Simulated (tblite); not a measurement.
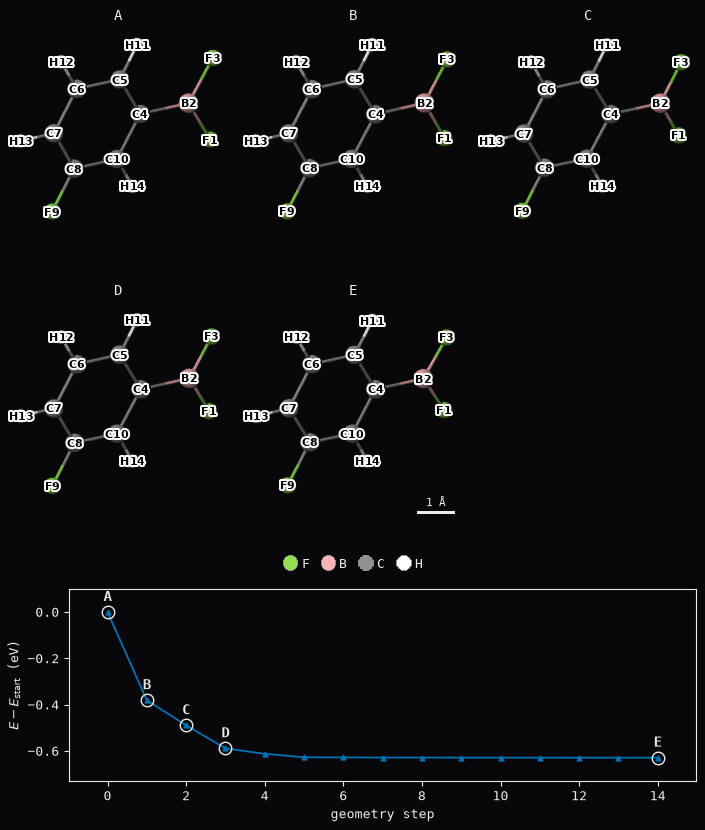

Frames of a relaxation of C₆H₄BF₃, marked on the history of the run. Style: ball-and-stick. Shown at a tilt.

The calculation used GFN2-xTB geometry optimisation, gas phase (tblite). 

What happens along the run?

Answer. F1 moves most after the best rigid fit: 0.14 Å. By element the largest moves are F 0.14 Å, C 0.04 Å, H 0.03 Å, B 0.02 Å. Among the contacts that change: F1–B2 1.458 → 1.318 Å, B2–F3 1.437 → 1.319 Å, B2–C4 1.574 → 1.556 Å, C4–C10 1.416 → 1.398 Å. Among the angles between lasting bonds that change: F1–B2–F3 118.6° → 114.2°, F1–B2–C4 120.4° → 123.0°, C7–C8–C10 119.9° → 122.1°. After 14 geometry steps the energy has fallen by 0.629 eV. From step 0 to 1: F1 moves most (0.05 Å), energy −0.381 eV. From step 1 to 2: F1 moves most (0.09 Å), energy −0.108 eV. From step 2 to 3: F and B atoms move most (0.03 Å), energy −0.100 eV. From step 3 to 14: B2 moves most (0.04 Å), energy −0.040 eV.

Timing: the GFN2-xTB geometry optimisation behind this (14 atoms in its input) needed 0.09 s on one thread of Arm Neoverse V1, with a peak memory of 0.18 GiB. The host was shared with other jobs, which can slow a run.
